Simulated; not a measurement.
# Si2WN4 (MoSi2N4-type monolayer): band gap by G0W0 on PBE

How far does one-shot GW move the PBE gap of Si2WN4 (MoSi2N4-type monolayer)?

Calculated with an electronic-structure code; PBE, then G0W0 on it, plane waves, PAW.

## Step 1: The starting structure

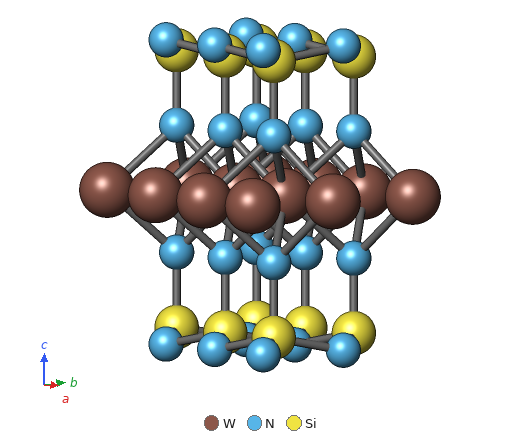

Start, viewed from the side, with the c axis up; tungsten brown, nitrogen blue, silicon yellow. 3×2×1 cells are drawn. Bonds to atoms that aren't drawn are left out. Some periodic images of atoms are drawn too.

The cell holds 7 atoms: 1 W, 4 N and 2 Si. Its edges and angles: a = 2.978 Å, b = 2.978 Å, c = 41.200 Å, α = 90.0°, β = 90.0°, γ = 120.0°. It derives from N4Si2W1. Vacuum lies along c.

Coordinates:

```xyz
7
Lattice="2.9776 0.0000 0.0000 -1.4888 2.5787 0.0000 0.0000 0.0000 41.2000" Properties=species:S:1:pos:R:3
W     0.0000    0.0000   20.6000
N     0.0000    1.7191   22.0566
N     0.0000    1.7191   19.1434
Si    0.0000    1.7191   23.7740
Si    0.0000    1.7191   17.4260
N     1.4888    0.8596   24.0902
N     1.4888    0.8596   17.1098
```

The start is a generated structure, not a measured one. Spin-orbit coupling is left out unless a step names it. The Coulomb interaction is cut off across the vacuum.

## Step 2: Relaxing the structure

The structure is relaxed first.

This step: DFT, PBE, plane waves, PAW; PAW set soft_1.

input.yaml reads:

```yaml
crystal:
  lattice:
    - [2.9776314, 0.0, 0.0]
    - [-1.4888157, 2.5787044355, 0.0]
    - [0.0, 0.0, 41.2]
  atoms:
    - { symbol: W, position: [0.0, 0.0, 0.5] }
    - { symbol: "N", position: [0.3333333333, 0.6666666667, 0.5353536311] }
    - { symbol: "N", position: [0.3333333333, 0.6666666667, 0.4646463689] }
    - { symbol: Si, position: [0.3333333333, 0.6666666667, 0.5770380971] }
    - { symbol: Si, position: [0.3333333333, 0.6666666667, 0.4229619029] }
    - { symbol: "N", position: [0.6666666667, 0.3333333333, 0.5847135283] }
    - { symbol: "N", position: [0.6666666667, 0.3333333333, 0.4152864717] }
  periodic: [true, true, false]
kpoints:
  mp_grid: { grid: [9, 9, 1] }
hamiltonian:
  xc: pbe
  pseudopotentials: { kind: paw, paw: { folder: soft_1 } }
scf:
  occupations: { method: fermi_dirac, width: 0.02 }
relax:
  f_tol: 0.01
  max_steps: 100
  cell: {}
```

Command:

```bash
> dft run input.yaml --threads 3 --pin off --max-ram 92160MiB --backend cuda --events-out ev --progress --plain --runs-dir out --devices 1 --max-vram 13GiB
```

Numbers of over 12 decimals in the logs are rounded to 6 here.

The log of the run:

```text
GPUs: using 1 of 1 available (devices: 1).
Engine: dft, x86_64-unknown-linux-gnu
Pseudopotentials: kind: paw
Pseudopotential: W, paw, valence charge 14, recommended cutoff 420 eV (normal), soft_1/W.paw
Pseudopotential: N, paw, valence charge 5, recommended cutoff 420 eV (normal), soft_1/N.paw
Pseudopotential: Si, paw, valence charge 4, recommended cutoff 420 eV (normal), soft_1/Si.paw
Functional definition: PBE
  parameter kappa = 0.804
  parameter beta = 0.066725
  exchange = pbe_x(kappa = kappa, mu = beta*pi^2/3)
  correlation = pbe_c(beta = beta)
device memory: the entry about to start is reckoned to put 1.9 GiB on a device that reports 66.6 GiB free (of which the cap on the GPU budget leaves the run 13.0 GiB)
GPU FFT provider: cuFFT
GPU libraries: cuBLAS 13.8.2, cuFFT 12.4.0, cuSOLVER 12.3.4
Crystal: 7 atoms, lattice volume = 316.351 Å³
Basis set: ecut = 420 eV, 6017 PW (Γ), exchange–correlation on 40×40×576 points (8 copies of the dense FFT grid, shifted against one another)
Bands: 28, of which v1, the nominal top of the filled ones, is band 21 counted from 1 (20 counted from 0)
Symmetry: 12 space group operations
Space group: P-6m2 (ITA 187), of the structure as read, at distance tolerance 6.8e-5 Å
k-points: 12 of 81 (time reversal used)
Non-local potential: W, projectors of the file, l = 0: 3, l = 1: 2, l = 2: 2, l = 3: 1
Non-local potential: N, projectors of the file, l = 0: 2, l = 1: 2, l = 2: 1
Non-local potential: Si, projectors of the file, l = 0: 2, l = 1: 2, l = 2: 1
PAW form: soft (Blöchl's): semilocal exchange-correlation on the pseudo side does not see the compensation charge
PAW one-centre angular grid: W, 590 points (default); XC on 64 Gauss nodes
PAW one-centre angular grid: N, 110 points (default); XC on 64 Gauss nodes
PAW one-centre angular grid: Si, 110 points (default); XC on 64 Gauss nodes
Initial density: superposition of atomic densities (neutral atoms: chi_scale 0, normalization atom)
Initial wavefunctions: pseudopotential atomic-orbital guess
GPU buffer pool allocated for 115200 grid points (all kernels)
GPU transforms: local potential and band sums: pruned to the plane-wave sphere, on 20×20×288
Functional: x = pbe(κ = 0.804, μ = 0.219515), c = pbe(β = 0.066725)
SCF iter   1: F=—  HF=-13206.782544 eV  |F-HF|=—  |Δ(HF+E_count)|=         —  Δρ=9.09e-2  dr2=3.27e1  ethr=3.10e-3  ⟨swp⟩=18.2  Hψ=3260  notcnv=0
preconditioner: auto → Resta (q_TF=auto, 1.949 Å⁻¹)  ε∞=1.9  [insulator: Δε(μ)=1.426 eV  Ē_g=12.910 eV  σ=0.020 eV  W_gap=1.00  n_scr=24 (ndim 8)  ℏωp=12.2 eV  f_vac=0.731  D(μ)=0.00/eV (n_scr^D=0)  ε∞_Penn≈1.9  vacuum switching on, ρ_ref=1.2e-2 e/Å³]
SCF iter   2: F=—  HF=-13201.995848 eV  |F-HF|=—  |Δ(HF+E_count)|=    4.79e0  Δρ=6.88e-2  dr2=2.94e1  ethr=3.10e-3  ⟨swp⟩=5.4  Hψ=1304  notcnv=0  defer=36
SCF iter   3: F=—  HF=-13198.939126 eV  |F-HF|=—  |Δ(HF+E_count)|=    3.06e0  Δρ=2.47e-2  dr2=3.37e0  ethr=3.10e-3  ⟨swp⟩=5.2  Hψ=1031  notcnv=0  defer=12
SCF iter   4: F=—  HF=-13198.448512 eV  |F-HF|=—  |Δ(HF+E_count)|=   4.91e-1  Δρ=1.20e-2  dr2=4.25e-1  ethr=3.10e-3  ⟨swp⟩=3.2  Hψ=732  notcnv=0  defer=12
SCF iter   5: F=—  HF=-13198.435186 eV  |F-HF|=—  |Δ(HF+E_count)|=   1.33e-2  Δρ=4.48e-3  dr2=1.31e-1  ethr=1.01e-3  ⟨swp⟩=3.4  Hψ=855  notcnv=0  defer=12
SCF iter   6: F=—  HF=-13198.417867 eV  |F-HF|=—  |Δ(HF+E_count)|=   1.73e-2  Δρ=2.39e-3  dr2=3.79e-2  ethr=3.12e-4  ⟨swp⟩=3.0  Hψ=560  notcnv=0  defer=12
SCF iter   7: F=—  HF=-13198.413163 eV  |F-HF|=—  |Δ(HF+E_count)|=   4.70e-3  Δρ=2.69e-4  dr2=5.59e-4  ethr=9.01e-5  ⟨swp⟩=3.8  Hψ=705  notcnv=0  defer=12
SCF iter   8: F=—  HF=-13198.413057 eV  |F-HF|=—  |Δ(HF+E_count)|=   1.06e-4  Δρ=1.14e-4  dr2=2.76e-5  ethr=1.33e-6  ⟨swp⟩=3.2  Hψ=802  notcnv=0  defer=12
SCF iter   9: F=—  HF=-13198.413374 eV  |F-HF|=—  |Δ(HF+E_count)|=   3.17e-4  Δρ=4.65e-5  dr2=1.10e-5  ethr=6.56e-8  ⟨swp⟩=3.1  Hψ=720  notcnv=0  defer=12
SCF iter  10: F=—  HF=-13198.413372 eV  |F-HF|=—  |Δ(HF+E_count)|=   1.94e-6  Δρ=2.72e-5  dr2=2.38e-6  ethr=2.61e-8  ⟨swp⟩=3.1  Hψ=644  notcnv=0  defer=12
SCF iter  11: F=—  HF=-13198.413371 eV  |F-HF|=—  |Δ(HF+E_count)|=   3.02e-7  Δρ=7.18e-6  dr2=1.98e-7  ethr=5.67e-9  ⟨swp⟩=3.3  Hψ=684  notcnv=0  defer=12
SCF iter  12: F=-13198.413371 eV  HF=-13198.413371 eV  |F-HF|=6.57e-9  |Δ(HF+E_count)|=   8.27e-9  Δρ=2.10e-6  dr2=1.84e-8  ethr=2.38e-10  ⟨swp⟩=7.1  Hψ=1578  notcnv=0
SCF 1 converged in 12 iterations: F = -13198.413371 eV  dr2 = 1.84e-8
  greatest PAW one-centre occupation: 0.999 electrons in one spin orbital (limit 2), on the W atom at site 0 (counted from 0), in its partial waves of l = 0
relax step   1: F+E_penalty+E_count = -13198.41337132 eV  Δ(F+E_penalty+E_count) = +0.000e0 eV  max|allowed force component| = 5.094e0 eV/Å  Δτ_max = 0.0000 Å  P = -13.609 N/m  Ω = 316.351 Å³  fix = [c, alpha, beta]  reactions: c -0.000 N/m  (12 SCF iters, dr2 threshold 1.00e-7 eV, accepted)
[... from here on, the SCF cycles and remarks between the steps are left out ...]
relax step   2: F+E_penalty+E_count = -13200.00023488 eV  Δ(F+E_penalty+E_count) = -1.587e0 eV  max|allowed force component| = 5.260e-1 eV/Å  Δτ_max = 0.1947 Å  P = -5.771 N/m  Ω = 308.739 Å³  energy of the carried Pulay correction = +3.090e-3 eV  fix = [c, alpha, beta]  reactions: c -0.000 N/m  (8 SCF iters, dr2 threshold 7.00e-7 eV, accepted)
relax step   3: F+E_penalty+E_count = -13200.05246595 eV  Δ(F+E_penalty+E_count) = -5.223e-2 eV  max|allowed force component| = 2.200e-1 eV/Å  Δτ_max = 0.0461 Å  P = +1.447 N/m  Ω = 301.901 Å³  energy of the carried Pulay correction = +5.930e-3 eV  fix = [c, alpha, beta]  reactions: c +0.000 N/m  (7 SCF iters, dr2 threshold 7.00e-7 eV, accepted)
relax step   4: F+E_penalty+E_count = -13200.05481877 eV  Δ(F+E_penalty+E_count) = -2.353e-3 eV  max|allowed force component| = 2.864e-2 eV/Å  Δτ_max = 0.0070 Å  P = +0.009 N/m  Ω = 303.079 Å³  energy of the carried Pulay correction = +5.436e-3 eV  fix = [c, alpha, beta]  reactions: c +0.000 N/m  (5 SCF iters, dr2 threshold 7.00e-7 eV, accepted)
relax step   5: F+E_penalty+E_count = -13200.05483241 eV  Δ(F+E_penalty+E_count) = -1.364e-5 eV  max|allowed force component| = 8.490e-3 eV/Å  Δτ_max = 0.0013 Å  P = -0.005 N/m  Ω = 303.106 Å³  energy of the carried Pulay correction = +5.424e-3 eV  fix = [c, alpha, beta]  reactions: c -0.000 N/m  (4 SCF iters, dr2 threshold 5.13e-8 eV, accepted)
relax step   6: F+E_penalty+E_count = -13200.05072256 eV  Δ(F+E_penalty+E_count) = +4.110e-3 eV  max|allowed force component| = 8.309e-3 eV/Å  Δτ_max = 0.0000 Å  P = -0.129 N/m  Ω = 303.106 Å³  fix = [c, alpha, beta]  reactions: c -0.000 N/m  stress off target by 1.29e-1 N/m on what of the cell is left free  SCF on the basis re-selected at this cell (its energy is not comparable with the rows above)  (7 SCF iters)
relax step   7: F+E_penalty+E_count = -13200.05079592 eV  Δ(F+E_penalty+E_count) = -7.336e-5 eV  max|allowed force component| = 2.606e-3 eV/Å  Δτ_max = 0.0004 Å  P = +0.024 N/m  Ω = 302.966 Å³  energy of the carried Pulay correction = +5.820e-5 eV  fix = [c, alpha, beta]  reactions: c +0.000 N/m  (5 SCF iters, dr2 threshold 1.45e-8 eV, accepted)
relax step   8: F+E_penalty+E_count = -13200.05076388 eV  Δ(F+E_penalty+E_count) = +3.205e-5 eV  max|allowed force component| = 2.640e-3 eV/Å  Δτ_max = 0.0000 Å  P = +0.023 N/m  Ω = 302.966 Å³  fix = [c, alpha, beta]  reactions: c +0.000 N/m  stress off target by 2.30e-2 N/m on what of the cell is left free  SCF on the basis re-selected at this cell (its energy is not comparable with the rows above)  (7 SCF iters)
basis re-selected at this cell: Δ(F+E_penalty+E_count) = +3.205e-5 eV, ΔP = -0.001 N/m vs the last step (what re-selecting the basis moved, of the pressure what is left beyond the Pulay correction that the steps carried, after the strain that the cell walked since its last selection, with what the two solves' SCF thresholds leave and, on support functions, any second-order correction that the steps lacked; it is no m [...]
SCF converged after 7 iterations
Free energy (F): -13200.050764 eV
Harris-Foulkes:  -13200.050764 eV  (|F-HF|=1.82e-12)
Internal energy: -13200.050764 eV  (E = F + TS)
E sigma→0 (E₀):  -13200.050764 eV
Fermi energy:    -4.095943 eV
--- Per-component energies (eV) ---
  E_band       = -858.684349
  E_kinetic    = 1034.300215
  E_local      = -168142.951038  (includes V_loc(G=0)·N_el)
  E_nonlocal   = 155.700568
  E_hartree    = 83487.366009
  E_xc         = -622.253930
  E_vxc        = -633.498610  (∫ρ·V_xc dr)
  E_paw        = -10113.680657  (= ΣΔE_a)
  E_vpaw       = -246.971458  (= ΣTr[D̂ρ^β])
  E_aug_tail   = 0.003772  (compensation charges beyond the density's cutoff)
  E_ewald      = 81001.464297
  E_smearing   = -0.000000  (= −TS)
  E_closure    = -0.000000  (closes the sum)
  Σ components = -13200.050764   (vs F -13200.050764, Δ=0.00e0)
--- Forces (eV/Å), atoms counted from 1 ---
  atom   1  W      0.00000000     0.00000000     0.00000000
  atom   2  N     -0.00000000    -0.00000000    -0.00095439
  atom   3  N     -0.00000000    -0.00000000     0.00095439
  atom   4  Si     0.00000000    -0.00000000    -0.00129813
  atom   5  Si     0.00000000    -0.00000000     0.00129813
  atom   6  N      0.00000000     0.00000000     0.00264048
  atom   7  N      0.00000000     0.00000000    -0.00264048
  max |Σ_I F_I| component: 9.25e-16 eV/Å
--- 2D stress c σ (N/m, compression-positive) ---
        0.023002      -0.000000       0.000000
        0.000000       0.023002       0.000000
        0.000000       0.000000       0.000000
  P = ½ c Tr σ = 0.0230 N/m
--- Band table (eV; the first three rows and the last of 12) ---
  k-point 0: bands = [... 17 lower, -7.8827, -7.8827, -7.7439, -5.1134, -2.2234, -2.2234, -1.5604 (-1.5604°), -1.5468 (-1.5468°), ... 3 higher]
  k-point 1: bands = [... 17 lower, -8.1521, -8.1181, -7.5678, -5.3797, -2.4402, -2.2166, -1.7346, -1.2030 (-1.2030°), ... 3 higher]
  k-point 2: bands = [... 17 lower, -8.6336, -8.5109, -7.6584, -6.1476, -2.2533, -2.1162, -1.5334, -0.4653 (-0.4653°), ... 3 higher]
  k-point 11: bands = [... 17 lower, -8.5115, -7.9059, -7.6158, -5.4170, -3.0646, -0.4998, -0.0416, 0.2027, ... 3 higher]
  ° read free of the cell's end (the report's vacuum.weakly_bound_levels)
--- Relaxed structure (6 steps of the walk, 6 accepted, 2 SCFs on fresh bases) ---
  F+E_penalty+E_count = -13200.05076388 eV   max|allowed force component| = 2.640e-3 eV/Å   (the final SCF, on the basis selected at the relaxed cell)
  cell:  # Å, volume = 302.9664 Å³
    - [2.913958, 0, 0.0]
    - [-1.456979, 2.523562, 0.0]
    - [0.0, 0.0, 41.2]
  atoms:
    - { symbol: W, position: [-4.7580986768957147e-17, -5.2867763078234667e-17, 0.500000] }
    - { symbol: N, position: [0.333333, 0.666667, 0.530443] }
    - { symbol: N, position: [0.333333, 0.666667, 0.469557] }
    - { symbol: Si, position: [0.333333, 0.666667, 0.572861] }
    - { symbol: Si, position: [0.333333, 0.666667, 0.427139] }
    - { symbol: N, position: [0.666667, 0.333333, 0.585098] }
    - { symbol: N, position: [0.666667, 0.333333, 0.414902] }
```

Elapsed: 9.5 s, on 1 × NVIDIA H100 80GB HBM3 (shared by 6 runs) with 3 threads of AMD EPYC 7R13 (Zen 3), shared host; peak memory 0.98 GiB; 11 s of CPU time.

The steps of the relaxation:

```csv
step,energy less that of the first step (eV),largest force component (eV/Å),volume (Å³)
1,0.0000,5.0940,316.35
2,-1.5869,0.5260,308.74
3,-1.6391,0.2200,301.90
4,-1.6414,0.0286,303.08
5,-1.6415,0.0085,303.11
6*,-1.6374,0.0083,303.11
7,-1.6374,0.0026,302.97
8*,-1.6374,0.0026,302.97
```

Relaxation steps marked * repeat the geometry before them on a plane-wave basis chosen anew for their cell, so energy and pressure can jump there.

The run keeps the 12 symmetry operations that it works with, so distortions that break them were not tested.

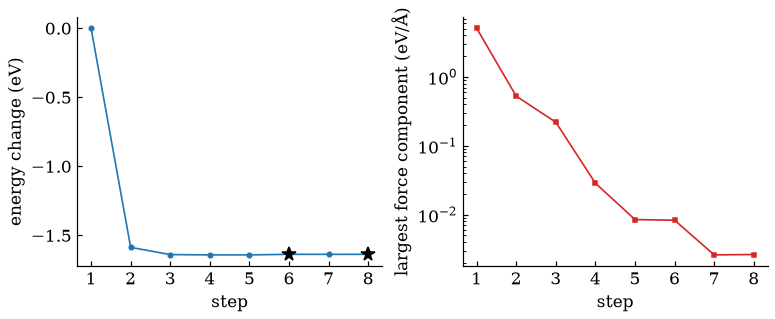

Energy and largest force along the relaxation. Stars mark steps on a basis chosen anew.

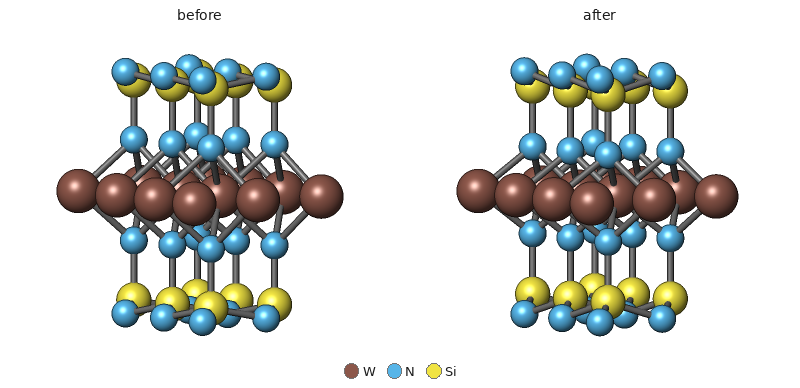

Before and after, at one scale. Bonds to atoms that aren't drawn are left out.

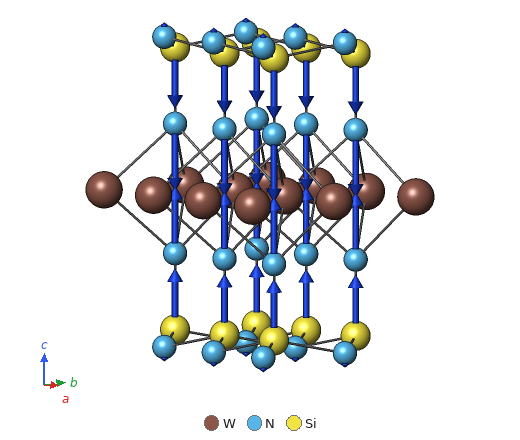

Displacements in the relaxation, exaggerated, measured against the changing cell; the longest in the cell stands for 0.20 Å. Bonds to atoms that aren't drawn are left out. 3×2×1 cells are drawn. Some periodic images of atoms are drawn too.

```csv
cell as run,before,after,change
a (Å),2.978,2.914,-2.1 %
b (Å),2.978,2.914,-2.1 %
```

The atoms that moved most (Å, along periodic axes as changes of fractional coordinates times the final cell, across vacuum about the mean position):

| atom | dx | dy | dz | length |
| --- | --- | --- | --- | --- |
| N2 | 0.000 | 0.000 | -0.202 | 0.202 |
| N3 | 0.000 | 0.000 | 0.202 | 0.202 |
| Si4 | 0.000 | 0.000 | -0.172 | 0.172 |
| Si5 | 0.000 | 0.000 | 0.172 | 0.172 |
| N7 | 0.000 | 0.000 | -0.016 | 0.016 |
| N6 | 0.000 | 0.000 | 0.016 | 0.016 |

Final coordinates:

```cif
data_structure
_symmetry_space_group_name_H-M 'P 1'
_symmetry_Int_Tables_number 1
_cell_length_a 2.9140
_cell_length_b 2.9140
_cell_length_c 41.2000
_cell_angle_alpha 90.000
_cell_angle_beta 90.000
_cell_angle_gamma 120.000
_cell_volume 302.97
loop_
_atom_site_label
_atom_site_type_symbol
_atom_site_fract_x
_atom_site_fract_y
_atom_site_fract_z
_atom_site_occupancy
W1 W 0.00000 0.00000 0.50000 1
N2 N 0.33333 0.66667 0.53044 1
N3 N 0.33333 0.66667 0.46956 1
Si4 Si 0.33333 0.66667 0.57286 1
Si5 Si 0.33333 0.66667 0.42714 1
N6 N 0.66667 0.33333 0.58510 1
N7 N 0.66667 0.33333 0.41490 1
```

The program's warnings for this run: band table not solved further.

[end of part 1 of 3]

[Paths, hosts, dates, memory and timing lines, banners, echoed tables and standing remarks are left out of the program output.]

[Logs are printed without paths, hosts, clocks, repeated set-up lines and the standing remarks that a program may print on its own settings, such as how far it seeks lower states.]

[Runs of the session that timed out or met a known fault of the program may be left out.]

[Cells called generated may have been cut or substituted from an entry of the Crystallography Open Database or the Materials Project.]

[Hosts, paths, dates, database ids (printed as entryN), source tags and the programs' standing remarks are cut or masked in the printed files.]
